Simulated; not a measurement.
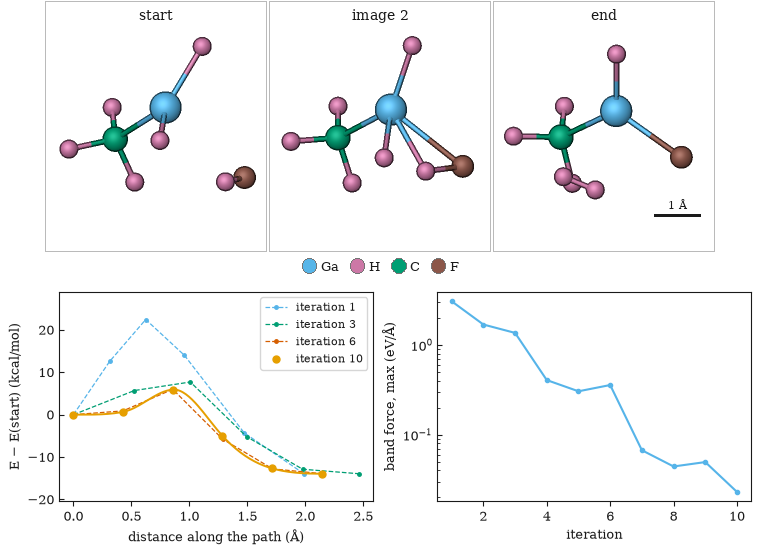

A nudged-elastic-band calculation for CH6FGa. Images are numbered from 0 (start) to 5 (end). The plot follows the band through its iterations. A ball-and-stick model, seen from a free direction.

The calculation used RKS PBE0-D4/def2-SVP. Settings: 4 movable images; no climbing image; force threshold 0.03 eV/Å; iteration limit 60; starting path through a guess of the saddle point.

### Did the band converge, and can the barrier be trusted?

The run is converged, with reservations. The band converged in 10 iterations. The largest component of the band force went from 3.1 to 0.023 eV/Å. No image climbed, so unless symmetry puts the highest image on the saddle point, the true maximum along this path can be higher. The first iteration put the highest image at 22.4 kcal/mol. The energy climbs by 5.9 kcal/mol to image 2 and then falls by 19.8 kcal/mol, so the end point sits at −13.9 kcal/mol.

Cost: 68 s on 2 threads of Arm Neoverse V2 (shared host), peak memory 0.19 GiB.
